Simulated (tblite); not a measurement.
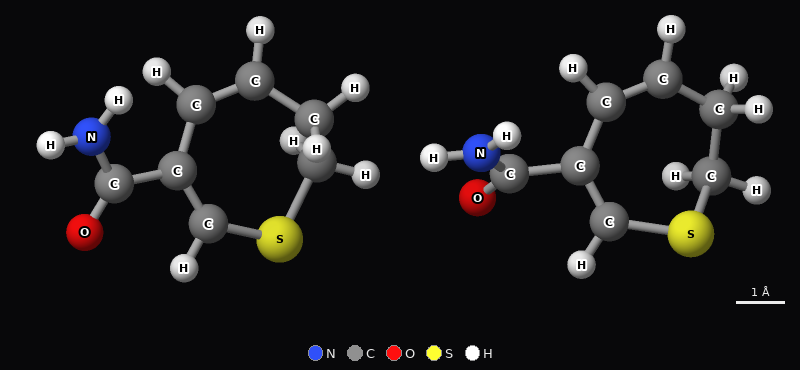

Two geometries of C7H9NOS, drawn at one scale. One is the start of a relaxation, the other its converged end. Style: ball-and-stick. Shown at a tilt.

Theory: GFN2-xTB geometry optimisation, gas phase in tblite. 

**Which geometry has the lower energy?**

The left one is the relaxed one. Over 123 geometry steps the energy falls by 5.96 kcal/mol. The largest moves after the best rigid fit, 1.39 Å, are those of O and H atoms. Largest moves by element: H 1.39 Å, O 1.38 Å, S 1.14 Å, C 0.54 Å, N 0.41 Å. Some distances before and after: C–O 1.236 → 1.215 Å, C–S 1.736 → 1.719 Å, C–C 1.335 → 1.350 Å, C–H 1.097 → 1.083 Å. Bond angles that change, for instance: C–C–S 126.4° → 135.0°, C–C–C 118.7° → 110.6°, C–S–C 99.0° → 106.4°. Groups turn about C–C by about 55°, C–S by about 50°, C–C by about 45°. Cost: 0.99 s on 1 thread of Arm Neoverse V1 (shared host).
